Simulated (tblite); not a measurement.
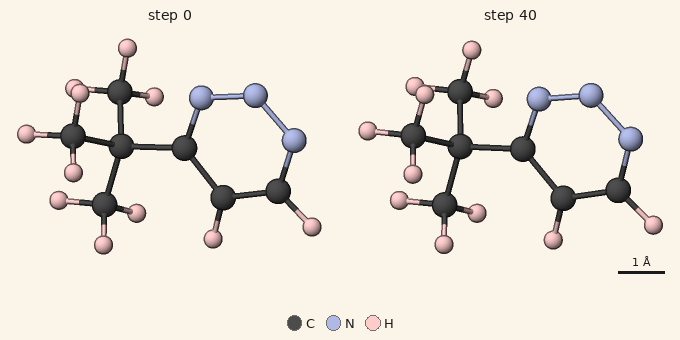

The structure of C7H11N3 before (left) and after (right) a relaxation, at one scale.

Style: ball-and-stick. Shown at a tilt.

Level of theory: GFN2-xTB geometry optimisation, gas phase (tblite). 

Summarise the run.

Answer. An H atom moves most after the best rigid fit: 0.12 Å. By element the largest moves are H 0.12 Å, N 0.11 Å, C 0.05 Å. Near-neighbour distances that change, for instance: N–N 1.326 → 1.284 Å, C–N 1.353 → 1.325 Å, C–C 1.534 → 1.509 Å, C–H 1.108 → 1.087 Å. Among the angles between lasting bonds that change: H–C–H 106.0° → 109.0°, C–C–H 112.7° → 110.0°, C–C–C 122.9° → 125.6°. The energy falls by 15.9 kJ/mol in 40 geometry steps. Cost: 0.24 s on 1 thread of Arm Neoverse V2, with other jobs on the host.
